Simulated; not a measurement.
# AlFH4O2Si: molecular dynamics

Aim: follow the molecule's vibrations and see whether its bonds hold. The start is relaxed first. Runs: 250 steps of 0.5 fs at constant energy (fourth-order Milne integrator), with velocities drawn for 500 K; 250 steps of 0.5 fs under a Nosé-Hoover thermostat at 700 K.

Method: RKS B3LYP/STO-3G.

### 1 Starting point

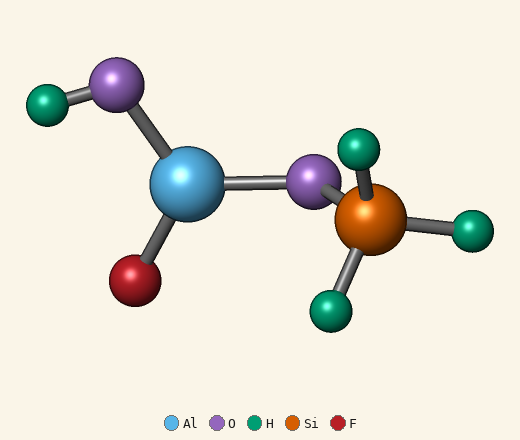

Start, viewed from a chosen angle; aluminium blue, oxygen purple, hydrogen teal, silicon orange, fluorine red.

Coordinates:

```xyz
9

Al    0.0000    0.0000    0.0000
O     0.0000    0.0000    1.7800
H    -0.9095   -0.2814    2.1171
O     1.5415    0.0000   -0.8900
Si    2.3874   -1.3760   -1.3520
H     1.4599   -2.3514   -1.9176
H     3.3882   -1.0195   -2.3535
H     3.0504   -1.9546   -0.1870
F    -1.4635    0.0000   -0.8450
```

### 2 Preparing the start

The input, input.yaml:

```yaml
crystal:
  periodic: [false, false, false]
  atoms:
    - { symbol: Al, position_ang: [0.0, 0.0, 0.0] }
    - { symbol: O, position_ang: [0.0, 0.0, 1.78] }
    - { symbol: H, position_ang: [-0.9095, -0.2814, 2.1171] }
    - { symbol: O, position_ang: [1.5415, 0.0, -0.89] }
    - { symbol: Si, position_ang: [2.3874, -1.376, -1.352] }
    - { symbol: H, position_ang: [1.4599, -2.3514, -1.9176] }
    - { symbol: H, position_ang: [3.3882, -1.0195, -2.3535] }
    - { symbol: H, position_ang: [3.0504, -1.9546, -0.187] }
    - { symbol: F, position_ang: [-1.4635, 0.0, -0.845] }
basis:
  gaussian: { orbitals: STO-3G }
hamiltonian:
  xc: b3lyp
relax:
  f_tol: 0.02
  max_steps: 40
```

The run is started by

```console
dft run input.yaml --threads 1 --pin off --max-ram 2048MiB --backend cpu --events-out ev --progress --plain --runs-dir out
```

The program printed, cut to the lines that bear on the results:

```text
Warning: RAYON_NUM_THREADS=1 ignored (pool sized by the plan → 1); use --threads N
[...]
Functional definition: B3LYP
[...]
501 factors; integrals over basis functions are off by at most 1.9e-5 eV
[...]
mean field -21085.88927006 eV, -774.8921381457 hartree, gradient 3.6e-5 eV, S^2 0.000000; 0 other end points of the search recorded, 0 dependent functions left out
[...]
reference -21085.88945334 eV, -774.8921448810 hartree; 28, 28 occupied and 9, 9 virtual orbitals, 501 factors
relax step   1: F+E_penalty+E_count = -21085.88927006 eV  Δ(F+E_penalty+E_count) = +0.000e0 eV  max|allowed force component| = 1.980e0 eV/Å  Δτ_max = 0.0000 Å  (22 SCF iters, accepted)
[...]
relax step   3: F+E_penalty+E_count = -21086.21330830 eV  Δ(F+E_penalty+E_count) = -7.582e-2 eV  max|allowed force component| = 1.247e0 eV/Å  Δτ_max = 0.0645 Å  (25 SCF iters, accepted)
[...]
relax step   5: F+E_penalty+E_count = -21086.27475619 eV  Δ(F+E_penalty+E_count) = -2.163e-2 eV  max|allowed force component| = 3.422e-1 eV/Å  Δτ_max = 0.2000 Å  (30 SCF iters, accepted)
[...]
relax step   7: F+E_penalty+E_count = -21086.31950292 eV  Δ(F+E_penalty+E_count) = -6.111e-3 eV  max|allowed force component| = 6.642e-1 eV/Å  Δτ_max = 0.1964 Å  (25 SCF iters, accepted)
[...]
relax step   9: F+E_penalty+E_count = -21086.38137090 eV  Δ(F+E_penalty+E_count) = -1.528e-2 eV  max|allowed force component| = 4.568e-2 eV/Å  Δτ_max = 0.1840 Å  (25 SCF iters, accepted)
[...]
relax step  10: F+E_penalty+E_count = -21086.37941760 eV  Δ(F+E_penalty+E_count) = +1.953e-3 eV  max|allowed force component| = 4.142e-1 eV/Å  Δτ_max = 0.1951 Å  (29 SCF iters, rejected (line search))
[...]
relax step  11: F+E_penalty+E_count = -21086.38590777 eV  Δ(F+E_penalty+E_count) = -4.537e-3 eV  max|allowed force component| = 4.212e-2 eV/Å  Δτ_max = 0.0976 Å  (25 SCF iters, accepted)
[...]
502 factors; integrals over basis functions are off by at most 3.3e-5 eV
mean field -21086.38816663 eV, -774.9104722563 hartree, gradient 1.5e-5 eV, S^2 0.000000; 0 other end points of the search recorded, 0 dependent functions left out
[...]
reference -21086.38834879 eV, -774.9104789506 hartree; 28, 28 occupied and 9, 9 virtual orbitals, 502 factors
```

### 3 The output, continued: start relaxed

Output, continued, cut to the lines that bear on the results:

```text
relax step  12: F+E_penalty+E_count = -21086.38816663 eV  Δ(F+E_penalty+E_count) = -2.259e-3 eV  max|allowed force component| = 1.396e-1 eV/Å  Δτ_max = 0.0956 Å  (25 SCF iters, accepted)
[...]
relax step  14: F+E_penalty+E_count = -21086.39292147 eV  Δ(F+E_penalty+E_count) = -2.377e-3 eV  max|allowed force component| = 6.477e-2 eV/Å  Δτ_max = 0.0499 Å  (25 SCF iters, accepted)
[...]
relax step  16: F+E_penalty+E_count = -21086.39579415 eV  Δ(F+E_penalty+E_count) = -1.031e-3 eV  max|allowed force component| = 1.133e-1 eV/Å  Δτ_max = 0.0356 Å  (25 SCF iters, accepted)
[...]
relax step  18: F+E_penalty+E_count = -21086.39698545 eV  Δ(F+E_penalty+E_count) = -1.191e-3 eV  max|allowed force component| = 2.611e-2 eV/Å  Δτ_max = 0.0177 Å  (27 SCF iters, accepted)
[...]
Total energy: -21086.39779739 eV, -774.9108261804 hartree
Atom 0 at    -0.069748     0.012708    -0.151587 Å, force    -0.009406    -0.009577     0.019895 eV/Å
Atom 1 at     0.012524    -0.974035     1.239794 Å, force     0.003971     0.001499    -0.006240 eV/Å
Atom 2 at    -0.778829    -0.687727     1.821604 Å, force    -0.002555     0.002247    -0.002432 eV/Å
Atom 3 at     1.089910    -0.166147    -1.360343 Å, force    -0.002987     0.006165    -0.006942 eV/Å
Atom 4 at     2.319270    -1.315429    -1.224403 Å, force     0.014697    -0.009994     0.001128 eV/Å
Atom 5 at     1.810114    -2.674909    -1.165217 Å, force     0.007602     0.016481    -0.002283 eV/Å
Atom 6 at     3.156089    -1.200162    -2.400457 Å, force    -0.013940    -0.003855     0.014773 eV/Å
Atom 7 at     3.156768    -1.108614    -0.055508 Å, force    -0.007843    -0.001809    -0.011609 eV/Å
Atom 8 at    -1.241698     1.131415    -0.351883 Å, force     0.010463    -0.001156    -0.006291 eV/Å
Dipole moment:    -0.174681     0.052378     0.144535 e Å
```

It took 50 s on 1 thread of Arm Neoverse V1, shared host; peak memory 0.14 GiB.

The steps of the relaxation:

| step | energy from step 1 (eV) | largest force component (eV/Å) |
| --- | --- | --- |
| 1 | 0.0000 | 1.9798 |
| 2 | -0.2482 | 1.3624 |
| 3 | -0.3240 | 1.2467 |
| 4 | -0.3639 | 0.9316 |
| 5 | -0.3855 | 0.3422 |
| 6 | -0.4241 | 0.3612 |
| 7 | -0.4302 | 0.6642 |
| 8 | -0.4768 | 0.1903 |
| 9 | -0.4921 | 0.0457 |
| 10x | -0.4901 | 0.4142 |
| 11 | -0.4966 | 0.0421 |
| 12 | -0.4989 | 0.1396 |
| 13 | -0.5013 | 0.1722 |
| 14 | -0.5037 | 0.0648 |
| 15 | -0.5055 | 0.1524 |
| 16 | -0.5065 | 0.1133 |
| 17x | -0.5055 | 0.2702 |
| 18 | -0.5077 | 0.0261 |
| 19 | -0.5081 | 0.0093 |
| 20 | -0.5083 | 0.0199 |

Step 1 is the start. 2 steps were tried and not accepted (10, 17; marked x where the table lists them).

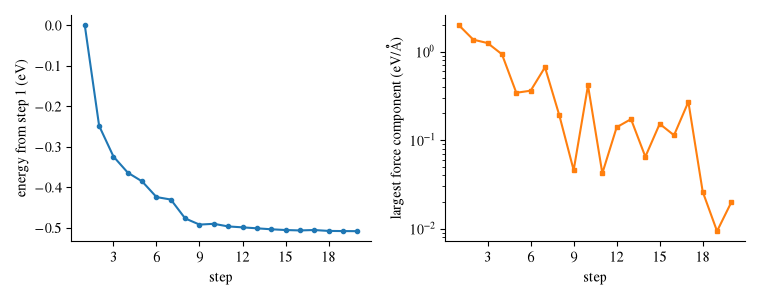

Energy and largest force along the relaxation.

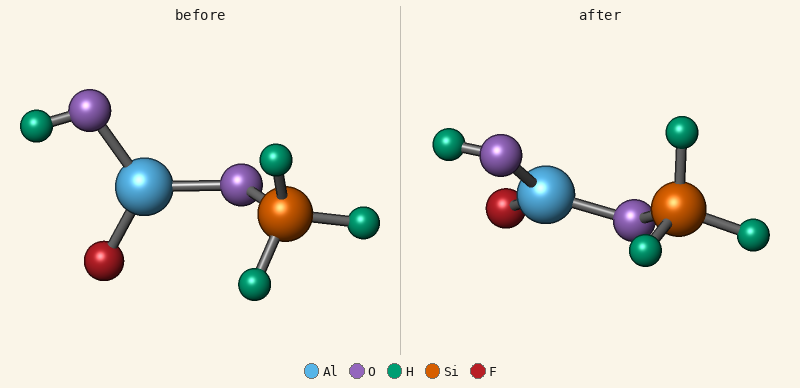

Before and after, at one scale.

After: Bond lengths: Al1–O2 1.708 Å, O2–H3 1.023 Å, Al1–O4 1.685 Å, O4–Si5 1.688 Å, Si5–H6 1.453 Å, Si5–H7 1.448 Å, Si5–H8 1.453 Å, Al1–F9 1.633 Å. Angles: Al1–O2–H3 105.3°, O2–Al1–O4 119.3°, O2–Al1–F9 122.0°, O4–Al1–F9 118.6°, Al1–O4–Si5 121.0°, O4–Si5–H6 112.6°, O4–Si5–H7 107.5°, O4–Si5–H8 112.8°, H6–Si5–H7 108.1°, H6–Si5–H8 107.6°, H7–Si5–H8 108.0°.

### 4 Run 1

250 steps of 0.5 fs at constant energy (fourth-order milne integrator), with velocities drawn for 500 K, from the relaxed start.

The input, input.yaml:

```yaml
crystal:
  periodic: [false, false, false]
  atoms:
    - { symbol: Al, position_ang: [-0.069748, 0.012708, -0.151587] }
    - { symbol: O, position_ang: [0.012524, -0.974035, 1.239794] }
    - { symbol: H, position_ang: [-0.778829, -0.687727, 1.821604] }
    - { symbol: O, position_ang: [1.08991, -0.166147, -1.360343] }
    - { symbol: Si, position_ang: [2.31927, -1.315429, -1.224403] }
    - { symbol: H, position_ang: [1.810114, -2.674909, -1.165217] }
    - { symbol: H, position_ang: [3.156089, -1.200162, -2.400457] }
    - { symbol: H, position_ang: [3.156768, -1.108614, -0.055508] }
    - { symbol: F, position_ang: [-1.241698, 1.131415, -0.351883] }
basis:
  gaussian: { orbitals: STO-3G }
hamiltonian:
  xc: b3lyp
md:
  timestep: 0.5
  n_steps: 250
  ensemble: nve_milne
  temperature: 500.0
  initial_velocities: maxwell_boltzmann
  seed: 908413
```

The run is started by

```console
dft run input.yaml --threads 1 --pin off --max-ram 2048MiB --backend cpu --events-out ev --progress --plain --runs-dir out
```

The program printed, cut to the lines that bear on the results:

```text
Warning: RAYON_NUM_THREADS=1 ignored (pool sized by the plan → 1); use --threads N
[...]
Functional definition: B3LYP
[...]
508 factors; integrals over basis functions are off by at most 2.1e-5 eV
[...]
mean field -21086.39762905 eV, -774.9108199938 hartree, gradient 7.9e-5 eV, S^2 0.000000; 0 other end points of the search recorded, 0 dependent functions left out
[...]
reference -21086.39781285 eV, -774.9108267485 hartree; 28, 28 occupied and 9, 9 virtual orbitals, 508 factors
md step     0: t =     0.00 fs  T =   500.0 K  F+E_penalty+E_count = -21086.39762905 eV  E_kin = 0.452410 eV  conserved = -21085.94521905 eV  (21 SCF iters)
[...]
md step    18: t =     9.00 fs  T =   149.7 K  F+E_penalty+E_count = -21086.08067922 eV  E_kin = 0.135455 eV  conserved = -21085.94522427 eV  (22 SCF iters)
[...]
md step    36: t =    18.00 fs  T =   391.2 K  F+E_penalty+E_count = -21086.29917890 eV  E_kin = 0.353962 eV  conserved = -21085.94521656 eV  (26 SCF iters)
[...]
md step    54: t =    27.00 fs  T =   235.0 K  F+E_penalty+E_count = -21086.15792040 eV  E_kin = 0.212677 eV  conserved = -21085.94524345 eV  (27 SCF iters)
[...]
md step    72: t =    36.00 fs  T =   223.3 K  F+E_penalty+E_count = -21086.14725214 eV  E_kin = 0.202016 eV  conserved = -21085.94523597 eV  (27 SCF iters)
md step    73: t =    36.50 fs  T =   227.5 K  F+E_penalty+E_count = -21086.15103823 eV  E_kin = 0.205826 eV  conserved = -21085.94521187 eV  (29 SCF iters)
md step    74: t =    37.00 fs  T =   232.2 K  F+E_penalty+E_count = -21086.15535950 eV  E_kin = 0.210135 eV  conserved = -21085.94522461 eV  (29 SCF iters)
```

### 5 The output, continued: dynamics from the start

The log, continued, cut to the lines that bear on the results:

```text
md step    75: t =    37.50 fs  T =   236.6 K  F+E_penalty+E_count = -21086.15928806 eV  E_kin = 0.214049 eV  conserved = -21085.94523935 eV  (28 SCF iters)
[...]
md step    99: t =    49.50 fs  T =   223.2 K  F+E_penalty+E_count = -21086.14715129 eV  E_kin = 0.201919 eV  conserved = -21085.94523231 eV  (29 SCF iters)
[...]
md step   123: t =    61.50 fs  T =   315.9 K  F+E_penalty+E_count = -21086.23108336 eV  E_kin = 0.285846 eV  conserved = -21085.94523722 eV  (25 SCF iters)
[...]
md step   147: t =    73.50 fs  T =   215.4 K  F+E_penalty+E_count = -21086.14014502 eV  E_kin = 0.194924 eV  conserved = -21085.94522127 eV  (22 SCF iters)
[...]
md step   171: t =    85.50 fs  T =   233.6 K  F+E_penalty+E_count = -21086.15658247 eV  E_kin = 0.211348 eV  conserved = -21085.94523437 eV  (28 SCF iters)
md step   172: t =    86.00 fs  T =   227.8 K  F+E_penalty+E_count = -21086.15134219 eV  E_kin = 0.206125 eV  conserved = -21085.94521678 eV  (27 SCF iters)
```

### 6 The output, continued: dynamics from the start

The log, continued, cut to the lines that bear on the results:

```text
md step   173: t =    86.50 fs  T =   225.3 K  F+E_penalty+E_count = -21086.14906207 eV  E_kin = 0.203838 eV  conserved = -21085.94522385 eV  (26 SCF iters)
[...]
md step   192: t =    96.00 fs  T =   230.7 K  F+E_penalty+E_count = -21086.15397411 eV  E_kin = 0.208739 eV  conserved = -21085.94523499 eV  (27 SCF iters)
[...]
md step   211: t =   105.50 fs  T =   266.1 K  F+E_penalty+E_count = -21086.18603101 eV  E_kin = 0.240811 eV  conserved = -21085.94521998 eV  (27 SCF iters)
[...]
md step   230: t =   115.00 fs  T =   251.5 K  F+E_penalty+E_count = -21086.17284152 eV  E_kin = 0.227607 eV  conserved = -21085.94523411 eV  (22 SCF iters)
[...]
md step   249: t =   124.50 fs  T =   172.0 K  F+E_penalty+E_count = -21086.10083571 eV  E_kin = 0.155604 eV  conserved = -21085.94523168 eV  (21 SCF iters)
[...]
Total energy: -21086.09245684 eV, -774.8996051221 hartree
Atom 0 at    -0.066682    -0.028160    -0.109930 Å, force    -2.513538     1.260239     0.962214 eV/Å
Atom 1 at    -0.090202    -1.040851     1.285456 Å, force     0.847701    -0.082222    -0.897062 eV/Å
Atom 2 at    -0.834849    -0.837922     1.933219 Å, force    -0.629653     0.467321    -0.022331 eV/Å
Atom 3 at     1.267716    -0.023160    -1.069942 Å, force     0.451456     0.359908    -0.694613 eV/Å
Atom 4 at     2.282886    -1.312701    -1.317864 Å, force     0.661730    -0.447338     0.069028 eV/Å
Atom 5 at     2.507997    -2.002202    -0.008340 Å, force     0.203843     0.205430    -1.057900 eV/Å
Atom 6 at     1.727218    -2.226986    -2.315149 Å, force    -0.008447    -0.078029     0.391026 eV/Å
Atom 7 at     3.503360    -0.797305    -1.964768 Å, force    -0.292704    -0.273752     0.616215 eV/Å
Atom 8 at    -1.232125     1.131517    -0.526418 Å, force     1.279613    -1.411559     0.633422 eV/Å
Dipole moment:    -0.162780    -0.068396     0.160932 e Å
```

Run time: 8.5 min. Hardware: 1 thread of Arm Neoverse V1, shared host; peak memory 0.1 GiB.

### 7 The trajectory

One step in 18; energies are changes from step 0:

| time (fs) | T (K) | potential energy change (meV/atom) | total energy change (meV/atom) |
| --- | --- | --- | --- |
| 0.0 | 500 | 0.0 | 0.00 |
| 9.0 | 150 | 35.2 | 0.00 |
| 18.0 | 391 | 10.9 | 0.00 |
| 27.0 | 235 | 26.6 | 0.00 |
| 36.0 | 223 | 27.8 | 0.00 |
| 45.0 | 328 | 17.3 | 0.00 |
| 54.0 | 162 | 34.0 | 0.00 |
| 63.0 | 323 | 17.8 | 0.00 |
| 72.0 | 206 | 29.6 | 0.00 |
| 81.0 | 287 | 21.4 | 0.00 |
| 90.0 | 264 | 23.8 | 0.00 |
| 99.0 | 240 | 26.2 | 0.00 |
| 108.0 | 215 | 28.7 | 0.00 |
| 117.0 | 300 | 20.1 | 0.00 |
| 125.0 | 163 | 33.9 | 0.00 |

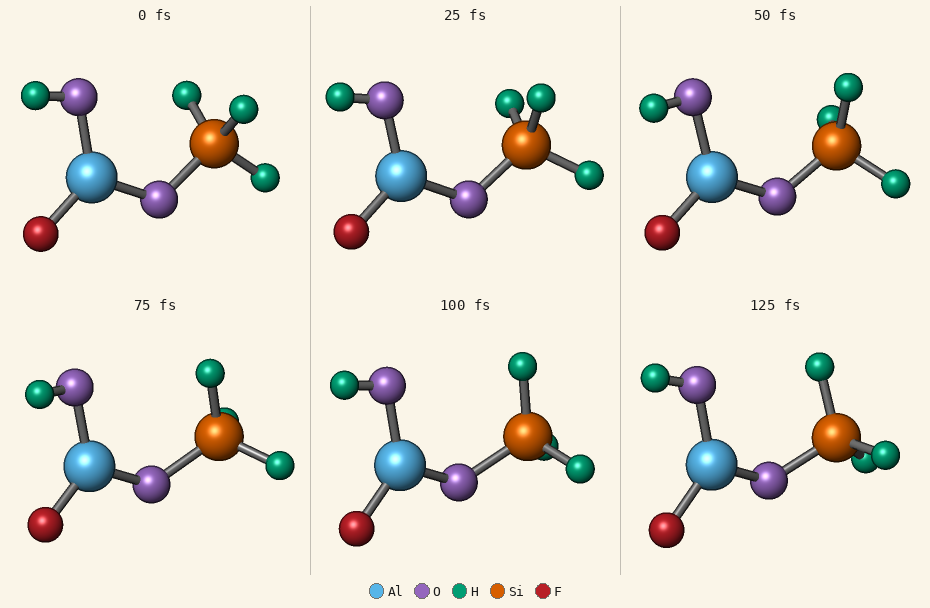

The system at six times, viewed from a free direction. Sticks join atoms within a bonding distance in each frame.

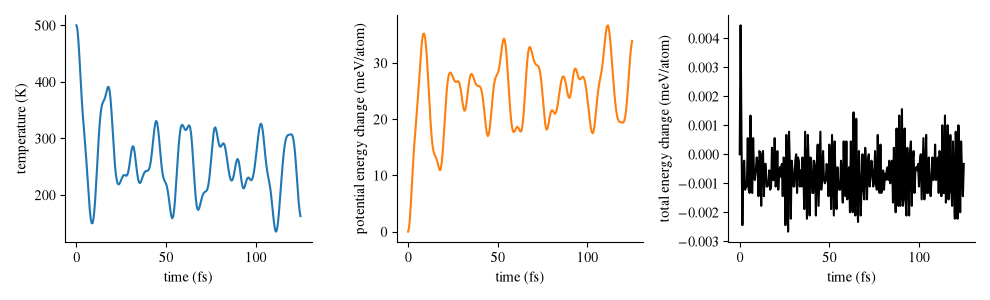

Time series of the run, each on its own scale.

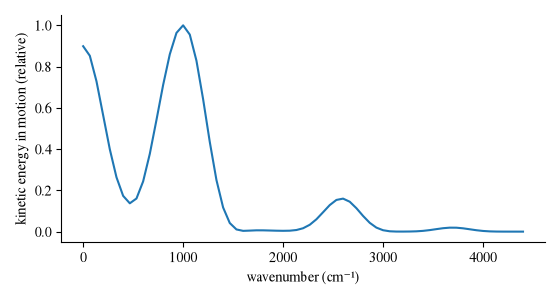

Power spectrum of the mass-weighted velocities; a run of 125 fs resolves no finer than about 530 cm⁻¹.

Maxima of the velocity power spectrum (cm⁻¹, relative height; resolution about 530 cm⁻¹): 1000 (100), 2600 (16).

### 8 Snapshots as a file

Extended XYZ, with forces in eV/Å:

```xyz
9
time_fs=15.5 T=368 dE=0.1194
Al   -0.047    0.018   -0.168   -0.230   -0.538    1.063
O    -0.060   -0.977    1.285    0.429    0.654   -1.426
H    -0.802   -0.523    1.815   -0.374    0.075    0.329
O     1.159   -0.124   -1.346   -0.693    0.198    0.268
Si    2.321   -1.329   -1.247    0.355    0.716   -1.120
H     1.854   -2.631   -0.966   -0.486   -0.942    0.260
H     2.926   -1.355   -2.569    0.090   -0.108    0.212
H     3.318   -1.008   -0.283    0.553    0.122    0.502
F    -1.271    1.102   -0.335    0.357   -0.175   -0.088
9
time_fs=31.0 T=283 dE=0.1968
Al   -0.049    0.007   -0.126    0.597    0.838   -1.771
O    -0.119   -0.913    1.239    0.161   -1.274    1.817
H    -0.861   -0.583    1.861    0.158    0.013   -0.413
O     1.176   -0.075   -1.317    0.251   -0.531    0.199
Si    2.347   -1.345   -1.284   -0.905    0.857    0.394
H     1.720   -2.502   -0.699    0.159   -0.468    0.019
H     2.846   -1.669   -2.602   -0.192    0.106   -0.115
H     3.499   -0.988   -0.484    0.043    0.032    0.095
F    -1.266    1.059   -0.330   -0.272    0.426   -0.225
9
time_fs=47.0 T=268 dE=0.2099
Al   -0.025    0.029   -0.155   -0.248   -0.815    1.313
O    -0.132   -0.958    1.312   -0.484    1.244   -1.273
H    -1.045   -0.564    1.631    0.516   -0.459    0.170
O     1.222   -0.082   -1.277   -0.574    0.365    0.215
Si    2.322   -1.335   -1.290    0.919   -1.244    0.439
H     1.970   -2.611   -0.587   -0.002    0.998   -0.395
H     2.490   -1.686   -2.689    0.226    0.022    0.100
H     3.608   -0.901   -0.698   -0.567   -0.143   -0.396
F    -1.282    1.057   -0.351    0.216    0.033   -0.173
9
time_fs=62.5 T=322 dE=0.1607
Al   -0.036    0.014   -0.108   -0.846    0.926   -0.762
O    -0.133   -0.924    1.265    0.841   -1.051    0.754
H    -1.037   -0.851    1.703   -0.476    0.302    0.016
O     1.218   -0.054   -1.221    0.477   -0.581   -0.042
Si    2.329   -1.350   -1.310   -0.086    0.314    0.201
H     1.997   -2.501   -0.422    0.298    0.647   -0.538
H     2.391   -1.794   -2.698   -0.149   -0.102    0.249
H     3.671   -0.826   -1.021   -0.416   -0.302    0.151
F    -1.272    1.059   -0.391    0.357   -0.153   -0.029
9
time_fs=78.0 T=315 dE=0.1672
Al   -0.078    0.033   -0.098    1.744   -1.251   -0.122
O    -0.098   -0.980    1.294   -0.023    0.345   -0.520
H    -1.049   -0.791    1.611   -0.303   -0.135    0.491
O     1.232   -0.055   -1.168    0.013   -0.089   -0.152
Si    2.330   -1.338   -1.332   -0.975   -0.049    0.462
H     2.111   -2.341   -0.329   -0.088   -0.372    0.286
H     2.197   -2.044   -2.601    0.073    0.409    0.011
H     3.677   -0.910   -1.113    0.428    0.345   -0.262
F    -1.250    1.069   -0.442   -0.868    0.798   -0.194
9
time_fs=94.0 T=215 dE=0.2575
Al   -0.055    0.002   -0.100   -2.189    0.992    0.605
O    -0.087   -1.017    1.301   -0.029    0.257   -0.315
H    -0.932   -0.838    1.862    0.261    0.199   -0.538
O     1.244   -0.051   -1.130    0.216    0.071    0.034
Si    2.307   -1.334   -1.312   -0.302    1.058   -1.274
H     2.300   -2.322   -0.294    0.106   -0.605    0.611
H     1.982   -1.898   -2.597   -0.094   -0.602   -0.078
H     3.596   -0.752   -1.534    0.596   -0.027    0.363
F    -1.269    1.120   -0.500    1.435   -1.343    0.592
9
time_fs=109.5 T=173 dE=0.2956
Al   -0.123    0.009   -0.079    3.118   -1.377   -1.061
O    -0.068   -1.015    1.248   -0.789   -0.099    1.146
H    -0.863   -0.654    1.804    0.299   -0.473    0.083
O     1.249   -0.020   -1.083   -0.143   -0.346   -0.066
Si    2.298   -1.325   -1.334    0.342   -0.029    1.357
H     2.484   -2.215   -0.179   -0.275    0.319   -0.163
H     1.865   -2.226   -2.372   -0.057    0.138   -0.460
H     3.656   -0.831   -1.559   -0.457    0.040   -0.374
F    -1.190    1.076   -0.507   -2.037    1.826   -0.464
9
time_fs=125.0 T=163 dE=0.3054
Al   -0.067   -0.028   -0.110   -2.514    1.260    0.962
O    -0.090   -1.041    1.286    0.848   -0.082   -0.897
H    -0.835   -0.838    1.933   -0.630    0.467   -0.022
O     1.268   -0.023   -1.070    0.452    0.360   -0.695
Si    2.283   -1.313   -1.318    0.662   -0.447    0.069
H     2.508   -2.002   -0.008    0.204    0.205   -1.058
H     1.727   -2.227   -2.315   -0.008   -0.078    0.391
H     3.503   -0.797   -1.965   -0.293   -0.274    0.616
F    -1.232    1.131   -0.526    1.280   -1.412    0.633
```

On run 1: The temperature starts at 500 K and averages 247 K in the second half, where it ranges from 135 to 326 K. About half is expected from a start at a minimum: kinetic energy passes into potential energy until both shares match. The total energy strays from its start by at most 0.00 meV/atom, under 0.1 % of the mean kinetic energy, so a step of 0.5 fs is short enough over this time. The bonds all hold.

(Continued in part 2 of 2.)
